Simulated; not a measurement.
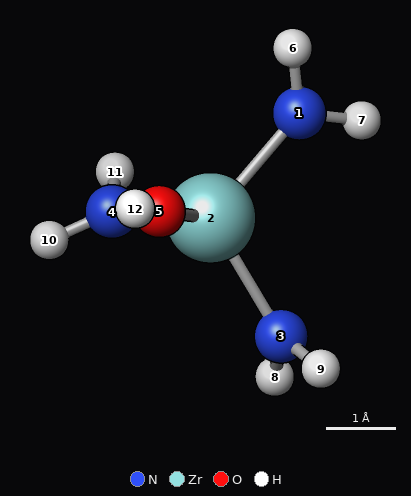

**Figure 1.** The starting structure (ball-and-stick view, seen at a tilt; atoms are numbered from 1 in the order of the input). Sticks mark near contacts. Bond lengths as drawn: H–N 1.01 Å, H–O 0.95 Å, N–Zr 2.05 Å and O–Zr 1.93 Å.

# Molecular dynamics of ZrN3H7O

The run: molecular dynamics of ZrN3H7O, SMILES [NH2][Zr]([NH2])([NH2])[OH]. Method and program: RKS PBE, rpa/def2-SVP.

The geometry comes from this level: PBE0-D4/def2-TZVP.

### Input file
```yaml
crystal:
  periodic: [false, false, false]
  atoms:
    - {symbol: N, position_ang: [1.022608, 1.041648, 1.309450]}
    - {symbol: Zr, position_ang: [-0.026051, 0.161577, -0.211401]}
    - {symbol: N, position_ang: [-1.834359, -0.394009, 0.568439]}
    - {symbol: N, position_ang: [0.963591, -1.564439, -0.689036]}
    - {symbol: O, position_ang: [-0.218131, 1.334534, -1.738200]}
    - {symbol: H, position_ang: [1.816971, 1.658143, 1.204554]}
    - {symbol: H, position_ang: [0.747272, 1.034004, 2.281456]}
    - {symbol: H, position_ang: [-2.092432, -1.339539, 0.813560]}
    - {symbol: H, position_ang: [-2.652828, 0.194132, 0.648013]}
    - {symbol: H, position_ang: [0.880842, -2.075732, -1.557263]}
    - {symbol: H, position_ang: [1.714938, -1.968551, -0.147850]}
    - {symbol: H, position_ang: [-0.322412, 1.918242, -2.481713]}
basis:
  gaussian: {orbitals: def2-SVP}
hamiltonian: {xc: {name: PBE}}
correlation: {method: rpa}
md: {timestep: 1 fs, n_steps: 50, ensemble: nvt_langevin, temperature: 500, initial_velocities: maxwell_boltzmann, friction: 0.01, seed: 90}
```

Run as:
```bash
dft run in.yaml --threads 4 --pin off --events-out ev --progress --plain --max-ram 11315MiB
```

### Output
```
Error: forces are implemented only for Hartree–Fock and Kohn–Sham states of molecules, for MP2, coupled cluster and FCI on these and for active spaces without a correction or with SC-NEVPT2: ask for no forces
```

### Outcome

| quantity | value |
| --- | --- |
| outcome | refused by the program |
| hardware | 4 threads of Arm Neoverse V1, 23 GiB of memory available, shared host |

### Diagnosis

The program refused the input: “forces are implemented only for Hartree–Fock and Kohn–Sham states of molecules, for MP2, coupled cluster and FCI on these and for active spaces without a correction or with SC-NEVPT2: ask for no forces”

Cost: the run behind this (12 atoms in its input) lasted 0.05 s of wall time on 4 threads of Arm Neoverse V1. The machine was shared with other jobs. The program was a development build.
